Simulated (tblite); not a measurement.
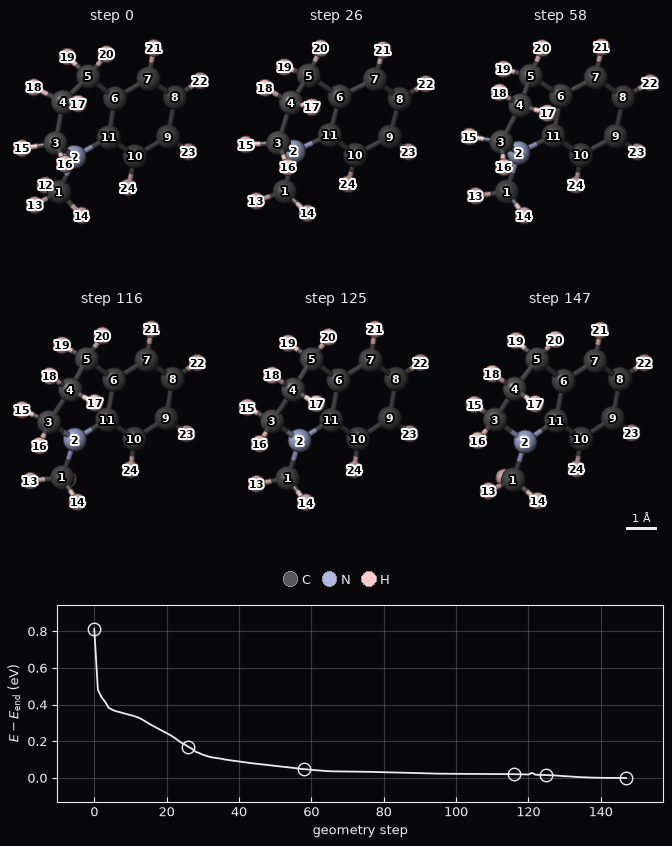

Frames of a relaxation of C₁₀H₁₃N, marked on the history of the run. The picture is a ball-and-stick view, seen at a tilt.

Theory: GFN2-xTB geometry optimisation, gas phase in tblite 0.8.0. 

> What happens along the run?

The largest moves after the best rigid fit, 1.33 Å, are those of H15 and H16. Largest moves by element: H 1.33 Å, C 0.49 Å, N 0.19 Å. Among the contacts that change: C3–H16 1.141 → 1.094 Å, C1–H13 1.135 → 1.089 Å, C3–C4 1.480 → 1.523 Å, N2–C11 1.424 → 1.382 Å. Bond angles that change, for instance: N2–C3–C4 118.9° → 109.7°, C3–C4–C5 117.6° → 108.7°, H15–C3–H16 102.4° → 107.9°. Among other motions, torsion angles change about C3–C4 by about 60°, C4–C5 by about 30°. Over 147 geometry steps the energy falls by 0.815 eV. Cost: 5 s on 2 threads of AMD EPYC, with other jobs on the host. From step 0 to 26: H atoms move most (0.48 Å), energy −0.644 eV. From step 26 to 58: H17 moves most (0.50 Å), energy −0.123 eV. From step 58 to 116: H16 moves most (0.59 Å), energy −0.027 eV. From step 116 to 125: H13 moves most (0.21 Å), energy −0.005 eV. From step 125 to 147: H13 moves most (0.53 Å), energy −0.015 eV.

```tsv
step	E − E(0), eV
0	0.0000
1	-0.3336
2	-0.3737
3	-0.3992
4	-0.4317
5	-0.4429
6	-0.4508
7	-0.4554
8	-0.4611
9	-0.4664
10	-0.4717
17	-0.5385
24	-0.6214
32	-0.7004
39	-0.7218
46	-0.7394
53	-0.7554
60	-0.7700
68	-0.7793
75	-0.7809
82	-0.7844
89	-0.7880
97	-0.7918
104	-0.7926
111	-0.7931
118	-0.7947
125	-0.7994
133	-0.8092
140	-0.8141
147	-0.8146
```
